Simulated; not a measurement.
**CH7NSi: reaction (1,2-elimination)**

Wanted: the energy profile along the reaction (1,2-elimination), from relaxed end points and a band of images. Meant to form: H4–H2; to break: Si1–H2, H4–N3. The start is a guess near the saddle point, from which both ends are pulled out.

Method: RKS CAM-B3LYP-D4/6-31G*.

## (1) Starting point

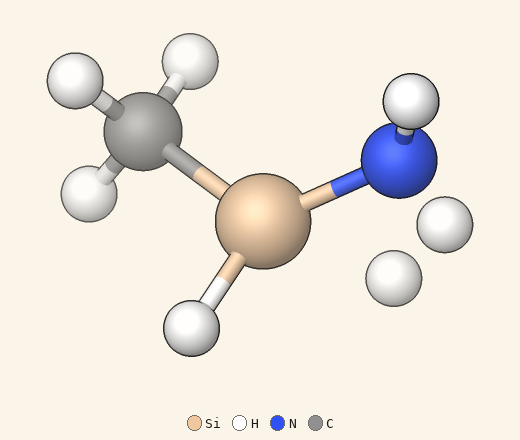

Start, viewed from a chosen angle; silicon light orange, hydrogen white, nitrogen blue, carbon grey.

Coordinates:

```xyz
10

Si    0.1100    0.5913    0.1173
H     1.6471    0.2603   -0.9065
N    -0.2356    0.9259   -1.4696
H     1.0418    0.5282   -1.6335
H     0.3884    1.5436    1.2016
C    -0.3756   -1.0209    0.9981
H    -1.1250    1.2497   -1.8400
H     0.3207   -1.2880    1.7889
H    -1.3627   -0.9416    1.4487
H    -0.4091   -1.8486    0.2950
```

## (2) Pulling towards end A

Springs on the bonds that form and break draw the guess towards this end; the thresholds are loose.

input.yaml reads:

```yaml
crystal:
  periodic: [false, false, false]
  atoms:
    - { symbol: Si, position_ang: [0.11, 0.5913, 0.1173] }
    - { symbol: H, position_ang: [1.6471, 0.2603, -0.9065] }
    - { symbol: "N", position_ang: [-0.2356, 0.9259, -1.4696] }
    - { symbol: H, position_ang: [1.0418, 0.5282, -1.6335] }
    - { symbol: H, position_ang: [0.3884, 1.5436, 1.2016] }
    - { symbol: C, position_ang: [-0.3756, -1.0209, 0.9981] }
    - { symbol: H, position_ang: [-1.125, 1.2497, -1.84] }
    - { symbol: H, position_ang: [0.3207, -1.288, 1.7889] }
    - { symbol: H, position_ang: [-1.3627, -0.9416, 1.4487] }
    - { symbol: H, position_ang: [-0.4091, -1.8486, 0.295] }
basis:
  gaussian: { orbitals: "6-31G*" }
hamiltonian:
  xc: cam_b3lyp
  dispersion: d4
relax:
  f_tol: 0.15
  max_steps: 25
  restrain:
    - { distance: [3, 1], at: 1.92, k: 30.0 }
    - { distance: [0, 1], at: 1.42, k: 30.0 }
    - { distance: [3, 2], at: 1.02, k: 30.0 }
```

Run with:

```
dft run input.yaml --threads 2 --pin off --max-ram 3072MiB --backend cpu --events-out ev --progress --plain --runs-dir out
```

Standard output:

```text
Warning: RAYON_NUM_THREADS=2 ignored (pool sized by the plan → 2); use --threads N
The last accepted step is kept in <dir> (removed where the run ends without a failure and the disk answers)
Engine: dft, aarch64-unknown-linux-gnu
Functional definition: CAM-B3LYP
  parameter alpha = 0.19
  parameter beta = 0.46
  parameter omega = 0.33/bohr
  parameter ac = 0.81
  exchange = (1 - alpha - beta)*b88_x + beta*b88_x_sr(omega) + alpha*exact_x + beta*exact_x_lr(omega)
  correlation = (1 - ac)*vwn5_c + ac*lyp_c
735 factors; integrals over basis functions are off by at most 5.9e-4 eV
273 factors; integrals over basis functions are off by at most 5.7e-7 eV
mean field evaluation 1: about -10505.6261 eV, gradient 6.2e1 eV
mean field evaluation 2: about -10498.9865 eV, gradient 8.0e1 eV
mean field evaluation 4: about -10513.5569 eV, gradient 3.1e0 eV
mean field evaluation 8: about -10513.5900 eV, gradient 7.2e-2 eV
mean field evaluation 16: about -10513.5901 eV, gradient 7.2e-5 eV
mean field -10513.59006990 eV, -386.3673087014 hartree, gradient 7.2e-5 eV, S^2 0.000000; 0 other end points of the search recorded, 0 dependent functions left out
the calculation of the forces begins
reference -10513.59017042 eV, -386.3673123955 hartree; 17, 17 occupied and 46, 46 virtual orbitals, 735 factors
relax step   1: F+E_penalty+E_count = -10513.73838328 eV  Δ(F+E_penalty+E_count) = +0.000e0 eV  max|allowed force component| = 2.481e0 eV/Å  E_restraint = 17.89920179 eV  max|allowed force component, restraints' pulls added| = 3.019e1 eV/Å  Δτ_max = 0.0000 Å  (28 SCF iters, accepted)
  distance H 3 - H 1 = 0.9832 Å
  distance Si 0 - H 1 = 1.8763 Å
  distance H 3 - N 2 = 1.3479 Å
these checks for a lower state are left out or cut short: starts, cluster_reference, orbital_swaps, neighbouring_geometries, increment
735 factors; integrals over basis functions are off by at most 6.1e-4 eV
273 factors; integrals over basis functions are off by at most 5.5e-7 eV
mean field -10514.99705324 eV, -386.4190143855 hartree, gradient 8.8e-6 eV, S^2 0.000000; 0 other end points of the search recorded, 0 dependent functions left out
the calculation of the forces begins
reference -10514.99715412 eV, -386.4190180929 hartree; 17, 17 occupied and 46, 46 virtual orbitals, 735 factors
relax step   2: F+E_penalty+E_count = -10515.12624556 eV  Δ(F+E_penalty+E_count) = -1.388e0 eV  max|allowed force component| = 4.431e0 eV/Å  E_restraint = 6.77964901 eV  max|allowed force component, restraints' pulls added| = 1.970e1 eV/Å  Δτ_max = 0.1939 Å  (29 SCF iters, accepted)
  distance H 3 - H 1 = 1.3416 Å
  distance Si 0 - H 1 = 1.7162 Å
  distance H 3 - N 2 = 1.1923 Å
these checks for a lower state are left out or cut short: starts, cluster_reference, orbital_swaps, neighbouring_geometries, increment
735 factors; integrals over basis functions are off by at most 6.2e-4 eV
273 factors; integrals over basis functions are off by at most 5.2e-7 eV
mean field -10516.43541002 eV, -386.4718730222 hartree, gradient 1.9e-5 eV, S^2 0.000000; 0 other end points of the search recorded, 0 dependent functions left out
the calculation of the forces begins
reference -10516.43551102 eV, -386.4718767338 hartree; 17, 17 occupied and 46, 46 virtual orbitals, 735 factors
relax step   3: F+E_penalty+E_count = -10516.56259951 eV  Δ(F+E_penalty+E_count) = -1.436e0 eV  max|allowed force component| = 2.206e0 eV/Å  E_restraint = 1.36639261 eV  max|allowed force component, restraints' pulls added| = 9.629e0 eV/Å  Δτ_max = 0.1949 Å  (28 SCF iters, accepted)
  distance H 3 - H 1 = 1.6529 Å
  distance Si 0 - H 1 = 1.5589 Å
  distance H 3 - N 2 = 1.0411 Å
these checks for a lower state are left out or cut short: starts, cluster_reference, orbital_swaps, neighbouring_geometries, increment
735 factors; integrals over basis functions are off by at most 5.6e-4 eV
273 factors; integrals over basis functions are off by at most 5.0e-7 eV
mean field evaluation 32: about -10516.8963 eV, gradient 7.9e0 eV
mean field -10517.12721650 eV, -386.4972964415 hartree, gradient 8.7e-6 eV, S^2 0.000000; 0 other end points of the search recorded, 0 dependent functions left out
the calculation of the forces begins
reference -10517.12731803 eV, -386.4973001726 hartree; 17, 17 occupied and 46, 46 virtual orbitals, 735 factors
relax step   4: F+E_penalty+E_count = -10517.25480392 eV  Δ(F+E_penalty+E_count) = -6.922e-1 eV  max|allowed force component| = 2.011e0 eV/Å  E_restraint = 0.03104608 eV  max|allowed force component, restraints' pulls added| = 2.101e0 eV/Å  Δτ_max = 0.1957 Å  (29 SCF iters, accepted)
  distance H 3 - H 1 = 1.9648 Å
  distance Si 0 - H 1 = 1.4132 Å
  distance H 3 - N 2 = 1.0236 Å
these checks for a lower state are left out or cut short: starts, cluster_reference, orbital_swaps, neighbouring_geometries, increment
735 factors; integrals over basis functions are off by at most 5.5e-4 eV
273 factors; integrals over basis functions are off by at most 4.9e-7 eV
mean field -10517.10968534 eV, -386.4966521833 hartree, gradient 1.2e-5 eV, S^2 0.000000; 0 other end points of the search recorded, 0 dependent functions left out
the calculation of the forces begins
reference -10517.10978673 eV, -386.4966559092 hartree; 17, 17 occupied and 46, 46 virtual orbitals, 735 factors
relax step   5: F+E_penalty+E_count = -10517.23802759 eV  Δ(F+E_penalty+E_count) = +1.678e-2 eV  max|allowed force component| = 1.817e0 eV/Å  E_restraint = 0.02222218 eV  max|allowed force component, restraints' pulls added| = 1.390e0 eV/Å  Δτ_max = 0.1235 Å  (28 SCF iters, rejected (line search))
  distance H 3 - H 1 = 1.9537 Å
  distance Si 0 - H 1 = 1.4355 Å
  distance H 3 - N 2 = 1.0096 Å
these checks for a lower state are left out or cut short: starts, cluster_reference, orbital_swaps, neighbouring_geometries, increment
735 factors; integrals over basis functions are off by at most 5.7e-4 eV
273 factors; integrals over basis functions are off by at most 4.9e-7 eV
mean field -10517.22540846 eV, -386.5009049294 hartree, gradient 6.4e-5 eV, S^2 0.000000; 0 other end points of the search recorded, 0 dependent functions left out
the calculation of the forces begins
reference -10517.22550986 eV, -386.5009086560 hartree; 17, 17 occupied and 46, 46 virtual orbitals, 735 factors
relax step   6: F+E_penalty+E_count = -10517.35330833 eV  Δ(F+E_penalty+E_count) = -9.850e-2 eV  max|allowed force component| = 1.305e0 eV/Å  E_restraint = 0.02513221 eV  max|allowed force component, restraints' pulls added| = 7.145e-1 eV/Å  Δτ_max = 0.0591 Å  (25 SCF iters, accepted)
  distance H 3 - H 1 = 1.9552 Å
  distance Si 0 - H 1 = 1.4389 Å
  distance H 3 - N 2 = 1.0113 Å
these checks for a lower state are left out or cut short: starts, cluster_reference, orbital_swaps, neighbouring_geometries, increment
735 factors; integrals over basis functions are off by at most 5.6e-4 eV
273 factors; integrals over basis functions are off by at most 4.9e-7 eV
mean field -10517.25993708 eV, -386.5021738327 hartree, gradient 2.5e-5 eV, S^2 0.000000; 0 other end points of the search recorded, 0 dependent functions left out
the calculation of the forces begins
reference -10517.26003817 eV, -386.5021775480 hartree; 17, 17 occupied and 46, 46 virtual orbitals, 735 factors
relax step   7: F+E_penalty+E_count = -10517.38853195 eV  Δ(F+E_penalty+E_count) = -3.522e-2 eV  max|allowed force component| = 1.178e0 eV/Å  E_restraint = 0.02881623 eV  max|allowed force component, restraints' pulls added| = 3.725e-1 eV/Å  Δτ_max = 0.0989 Å  (27 SCF iters, accepted)
  distance H 3 - H 1 = 1.9551 Å
  distance Si 0 - H 1 = 1.4461 Å
  distance H 3 - N 2 = 1.0165 Å
these checks for a lower state are left out or cut short: starts, cluster_reference, orbital_swaps, neighbouring_geometries, increment
735 factors; integrals over basis functions are off by at most 5.7e-4 eV
273 factors; integrals over basis functions are off by at most 4.9e-7 eV
mean field -10517.26973268 eV, -386.5025338146 hartree, gradient 5.8e-5 eV, S^2 0.000000; 0 other end points of the search recorded, 0 dependent functions left out
the calculation of the forces begins
reference -10517.26983377 eV, -386.5025375295 hartree; 17, 17 occupied and 46, 46 virtual orbitals, 735 factors
relax step   8: F+E_penalty+E_count = -10517.39798578 eV  Δ(F+E_penalty+E_count) = -9.454e-3 eV  max|allowed force component| = 1.221e0 eV/Å  E_restraint = 0.03006317 eV  max|allowed force component, restraints' pulls added| = 3.912e-1 eV/Å  Δτ_max = 0.0452 Å  (25 SCF iters, accepted)
  distance H 3 - H 1 = 1.9569 Å
  distance Si 0 - H 1 = 1.4451 Å
  distance H 3 - N 2 = 1.0166 Å
these checks for a lower state are left out or cut short: starts, cluster_reference, orbital_swaps, neighbouring_geometries, increment
735 factors; integrals over basis functions are off by at most 5.7e-4 eV
273 factors; integrals over basis functions are off by at most 5.0e-7 eV
mean field evaluation 64: about -10517.2637 eV, gradient 4.3e-2 eV
mean field -10517.27317829 eV, -386.5026604385 hartree, gradient 6.2e-5 eV, S^2 0.000000; 0 other end points of the search recorded, 0 dependent functions left out
the calculation of the forces begins
reference -10517.27327924 eV, -386.5026641481 hartree; 17, 17 occupied and 46, 46 virtual orbitals, 735 factors
relax step   9: F+E_penalty+E_count = -10517.40136401 eV  Δ(F+E_penalty+E_count) = -3.378e-3 eV  max|allowed force component| = 1.243e0 eV/Å  E_restraint = 0.02774843 eV  max|allowed force component, restraints' pulls added| = 1.885e-1 eV/Å  Δτ_max = 0.0826 Å  (25 SCF iters, accepted)
  distance H 3 - H 1 = 1.9553 Å
  distance Si 0 - H 1 = 1.4441 Å
  distance H 3 - N 2 = 1.0152 Å
these checks for a lower state are left out or cut short: starts, cluster_reference, orbital_swaps, neighbouring_geometries, increment
735 factors; integrals over basis functions are off by at most 5.7e-4 eV
273 factors; integrals over basis functions are off by at most 4.9e-7 eV
mean field -10517.27594348 eV, -386.5027620572 hartree, gradient 5.8e-5 eV, S^2 0.000000; 0 other end points of the search recorded, 0 dependent functions left out
the calculation of the forces begins
reference -10517.27604458 eV, -386.5027657724 hartree; 17, 17 occupied and 46, 46 virtual orbitals, 735 factors
relax step  10: F+E_penalty+E_count = -10517.40419312 eV  Δ(F+E_penalty+E_count) = -2.829e-3 eV  max|allowed force component| = 1.248e0 eV/Å  E_restraint = 0.02900870 eV  max|allowed force component, restraints' pulls added| = 5.103e-2 eV/Å  Δτ_max = 0.0426 Å  (25 SCF iters, accepted)
  distance H 3 - H 1 = 1.9566 Å
  distance Si 0 - H 1 = 1.4439 Å
  distance H 3 - N 2 = 1.0152 Å
735 factors; integrals over basis functions are off by at most 5.7e-4 eV
273 factors; integrals over basis functions are off by at most 4.9e-7 eV
mean field -10517.27594348 eV, -386.5027620572 hartree, gradient 5.8e-5 eV, S^2 0.000000; 1 other end points of the search recorded, 0 dependent functions left out
the calculation of the forces begins
reference -10517.27604458 eV, -386.5027657724 hartree; 17, 17 occupied and 46, 46 virtual orbitals, 735 factors
Total energy: -10517.40429422 eV, -386.5074788599 hartree
Atom 0 at     0.378196     0.418070     0.095266 Å, force    -0.622782     0.121046     0.335995 eV/Å
Atom 1 at     1.685997     0.204959    -0.478415 Å, force     1.247801    -0.457004     0.553214 eV/Å
Atom 2 at    -0.266286     0.729707    -1.471350 Å, force     0.117622     0.008206    -0.100180 eV/Å
Atom 3 at     0.605035     0.839914    -1.980628 Å, force    -0.723721     0.338399    -0.778141 eV/Å
Atom 4 at     0.403650     1.573967     1.042367 Å, force    -0.000105    -0.014834    -0.009298 eV/Å
Atom 5 at    -0.339247    -1.055294     0.992680 Å, force    -0.013556    -0.000055     0.010893 eV/Å
Atom 6 at    -0.991251     1.374621    -1.747658 Å, force    -0.010120     0.012462    -0.003263 eV/Å
Atom 7 at     0.225630    -1.272179     1.905920 Å, force     0.001470    -0.001495    -0.012013 eV/Å
Atom 8 at    -1.377982    -0.870200     1.286596 Å, force    -0.000311    -0.003246    -0.003849 eV/Å
Atom 9 at    -0.323742    -1.943664     0.355220 Å, force     0.003701    -0.003479     0.006641 eV/Å
Dipole moment:    -0.071469     0.114915    -0.028944 e Å
```

It took 14 s on 2 threads of Arm Neoverse V2, shared host; peak memory 0.14 GiB.

The steps of the relaxation:

```
step  energy from step 1 (eV)  largest force component (eV/Å)
   1                   0.0000                          2.4808
   2                  -1.3879                          4.4306
   3                  -2.8242                          2.2057
   4                  -3.5164                          2.0105
  5x                  -3.4996                          1.8175
   6                  -3.6149                          1.3049
   7                  -3.6501                          1.1783
   8                  -3.6596                          1.2209
   9                  -3.6630                          1.2435
  10                  -3.6658                          1.2478
```

Step 1 is the start. 1 step was tried and not accepted (marked x). Energies and forces in the table leave out the springs, which the log lists apart; the run stops on the force with the springs' pull added.

After: Bond lengths: Si1–H2 1.444 Å, Si1–N3 1.722 Å, N3–H4 1.015 Å, Si1–H5 1.495 Å, Si1–C6 1.868 Å, N3–H7 1.009 Å, C6–H8 1.096 Å, C6–H9 1.095 Å, C6–H10 1.094 Å. Angles (14 of 15 angles, heavy atoms first): N3–Si1–C6 115.8°, H2–Si1–N3 90.2°, H2–Si1–C6 115.0°, N3–Si1–H5 116.3°, H5–Si1–C6 108.2°, Si1–N3–H4 98.9°, Si1–N3–H7 129.3°, Si1–C6–H8 111.0°, Si1–C6–H9 111.1°, Si1–C6–H10 110.8°, H2–Si1–H5 110.5°, H4–N3–H7 114.2°, H8–C6–H9 107.4°, H8–C6–H10 108.5°.

Pairs that crossed the distance rule for bonds on the way: came closer Si1–H2, N3–H4.

(Continued in part 2 of 4.)
